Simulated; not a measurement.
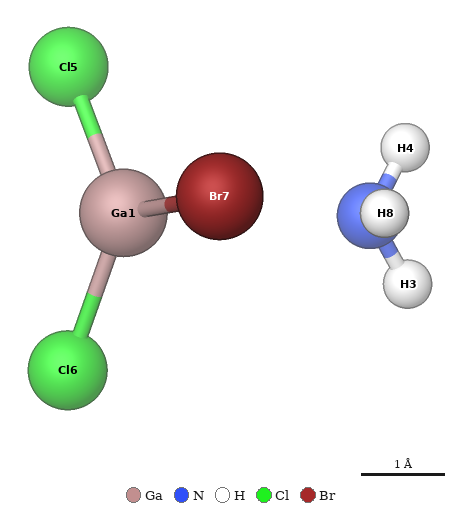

Starting structure of GaNH3BrCl2. Style: ball-and-stick. Shown at a tilt.

The run was meant to prepare an end point of a later path (reaction) calculation, from a guessed geometry; whether the relaxed structure still is that end point isn't judged here.

Level of theory: RKS PBE0-D4/def2-SVP.

The input:
```yaml
crystal:
  periodic: [false, false, false]
  atoms:
    - { symbol: Ga, position_ang: [-0.19092, 0.628435, -0.552818] }
    - { symbol: "N", position_ang: [-0.083, 0.101384, 2.502007] }
    - { symbol: H, position_ang: [-0.803479, -0.419416, 2.995562] }
    - { symbol: H, position_ang: [0.809147, -0.061945, 2.962046] }
    - { symbol: Cl, position_ang: [1.770554, 0.045171, -1.122815] }
    - { symbol: Cl, position_ang: [-1.873651, -0.517877, -1.150157] }
    - { symbol: Br, position_ang: [-0.513421, 2.790888, 0.396173] }
    - { symbol: H, position_ang: [-0.300429, 1.112659, 2.573201] }
basis:
  gaussian: { orbitals: def2-SVP }
hamiltonian:
  xc: pbe0
  dispersion: d4
relax:
  f_tol: 0.03
  max_steps: 50
```

Command:
```bash
dft run input.yaml --threads 4 --pin off --max-ram 5120MiB --backend cpu --events-out ev --progress --plain --runs-dir out
```

### Predict the outcome.

The atom that moves furthest after the best rigid fit is H3 (0.68 Å). Largest moves by element: H 0.68 Å, Cl 0.64 Å, Ga 0.64 Å, N 0.42 Å, Br 0.30 Å. Among the contacts that change: Ga1–N2 3.102 → 2.070 Å, Ga1–Br7 2.383 → 2.303 Å, Ga1–Cl5 2.124 → 2.164 Å, N2–H8 1.037 → 1.022 Å. New bonds form, among them: Ga1–N2 (3.10 → 2.07 Å). Among the angles between lasting bonds that change: Cl5–Ga1–Cl6 120.6° → 116.3°, Cl6–Ga1–Br7 119.7° → 117.2°. The energy falls by 112.1 kJ/mol in 9 geometry steps. The largest force component goes from 1.3 to 0.009 eV/Å. Cost: 36 s on 4 threads of Arm Neoverse V1, with other jobs on the host, peak memory 0.4 GiB.

Final geometry:

```xyz
8

Ga   -0.1850    0.6765    0.0806
N    -0.1069    0.2169    2.0974
H    -0.8177   -0.4825    2.3203
H     0.8124   -0.1627    2.3315
Cl    1.7825    0.0070   -0.5239
Cl   -1.8482   -0.5743   -0.5147
Br   -0.5485    2.9500    0.1446
H    -0.2739    1.0482    2.6674
```

The end point in the same view:

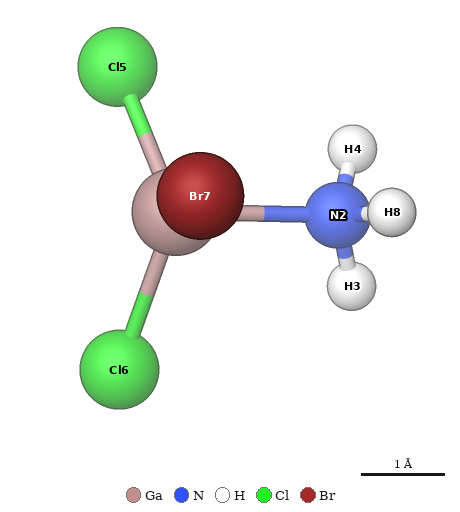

Limits of the set-up: the start holds two separate molecules, 2.8 Å apart at their closest, whose relative position is a soft coordinate.
